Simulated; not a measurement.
# HfO2 (model cell, started as CdI2 type): lowest optical zone-centre mode against biaxial strain, fitted and tested on a withheld row

System: HfO2 (model cell, started as CdI2 type), 1 Hf and 2 O in the cell. From the study “HfO2 (model cell, started as CdI2 type): modes against epitaxial strain”.

Method: DFT PBEsol, scalar-relativistic, plane waves, PAW. Settings shared by all rows: cutoff 420 eV, 9×9×4 k-mesh, fixed occupations. Spin-orbit coupling is left out, which can matter for the heavy elements here. The starting cell was built on a prototype and not taken from a measurement, so the phase need not exist.

The table, with one value held back (times on 8 threads of Arm Neoverse N1, shared host):

```
biaxial strain (%)  lowest optical zone-centre mode (cm⁻¹)     time
                -4                                   327.8  6.8 min
                -2                                       ?  6.2 min
                 0                                   276.2    7 min
                 2                                   241.7  5.8 min
                 4                                   200.6  5.5 min
```

What lowest optical zone-centre mode should the row at biaxial strain = -2 % hold? Fit a suitable law to the other rows.

**Law.** A mode that keeps its pattern shifts smoothly with strain, linearly at first; a parabola holds the slope and its change. In symbols, ω = c0 + c1 x + c2 x², x in %, with lowest optical zone-centre mode in cm⁻¹.

**Fit.** Least squares on 4 rows gives c0 = 276.331, c1 = -15.889 and c2 = -0.75682.

```
biaxial strain (%)  computed     fit  computed − fit
                -4     327.8  327.78            0.02
                 0     276.2  276.33           -0.13
                 2     241.7  241.53            0.17
                 4     200.6  200.67           -0.07
```

At zero strain the mode shifts by -15.9 cm⁻¹, or -5.75 %, for each percent of strain.

**Prediction.** At biaxial strain = -2 % the law predicts 305.08 cm⁻¹. The computed value is 304.9 cm⁻¹, 0.18 below the prediction (0.1 % of it). The row lies between fitted rows, so this is an interpolation.

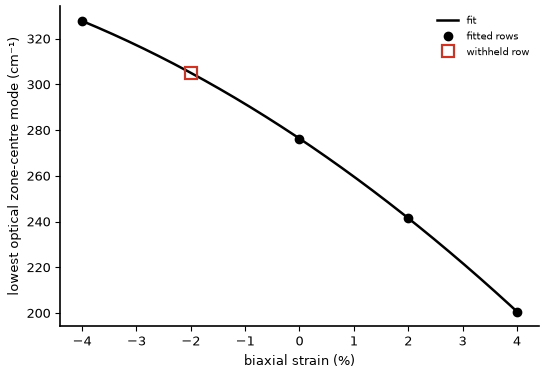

The rows, the fitted law and the withheld row.

[Logs are printed without paths, hosts, clocks, repeated set-up lines and the standing remarks that a program may print on its own settings, such as how far it seeks lower states.]

[Hosts, paths, dates, database ids (printed as entryN), source tags and the programs' standing remarks are cut or masked in the printed files.]
